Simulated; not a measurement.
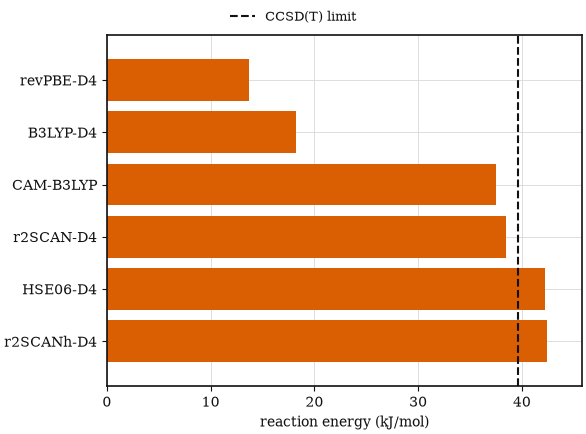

Electronic reaction energy of CH₅ClSn ([CH3][SnH2][Cl]) → CH₃ClSn ([CH3][Sn][Cl]) [singlet] + H₂ ([H][H]) (SMILES in brackets) at several levels (functionals in def2-TZVPP unless a basis is named), isolated molecules at PBE0-D4 triple-zeta geometries, minima by their frequencies, no zero-point or thermal terms. The line is frozen-core CCSD(T) at the basis limit (MP2 extrapolated from triple and quadruple zeta, plus CCSD(T) less MP2 in a smaller set). No dispersion term is added to CAM-B3LYP. Core potentials past Kr. The limit lies 5.8 kJ/mol from CCSD(T)/def2-TZVPP, so the line itself is uncertain by a part of that.

Question: What do zero-point energy and temperature add?

Answer: Zero-point change −13.5 kJ/mol; at 298.15 K and 1 bar the CCSD(T) limit plus thermal terms gives an enthalpy of reaction of 33.0 and a free energy of −3.4 kJ/mol (harmonic PBE0-D4 modes, ideal gas).

Question: What range do the values span, the line included?

Answer: From 13.7 kJ/mol (revPBE-D4) to 42.4 kJ/mol (r2SCANh-D4).

Caveats: outer-core shells are correlated without core-valence functions, which makes the correlated values less sure; spin-orbit coupling is left out, and with Sn it can shift these values.
